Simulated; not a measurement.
# Mg on Al(111): the work function

The potential energy of an electron, averaged over planes parallel to the surface, for a clean slab of Al(111) and one with Mg on its upper face (PBE). Zero is each slab's Fermi level.

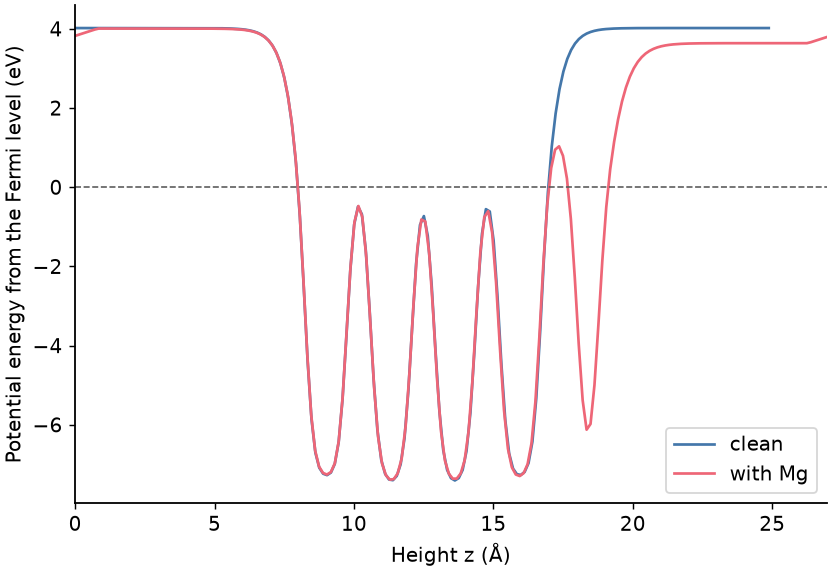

There is one Mg atom to 14.2 Å² of surface. Mg lowers the work function of the covered face from 4.02 to 3.64 eV; the bare lower face of the same slab stays at 4.01 eV. A drop means that the layer carries a dipole with its positive end outwards, of 0.03 e Å for each adsorbate. The slopes at the cell's edges are the counter-step of the dipole correction.

Values given without a source come from calculations.

Wall times of the underlying runs (PBE, cutoff 420 eV), all on 2 threads of Arm Neoverse V1, shared host:

| run | formula | atoms | k-mesh | wall time |
| --- | --- | --- | --- | --- |
| relaxation of atoms | Al | 4 | 12×12×1 | 5.3 s |
| relaxation of atoms and DOS | MgAl8 | 18 | 6×6×1 | 2 min |
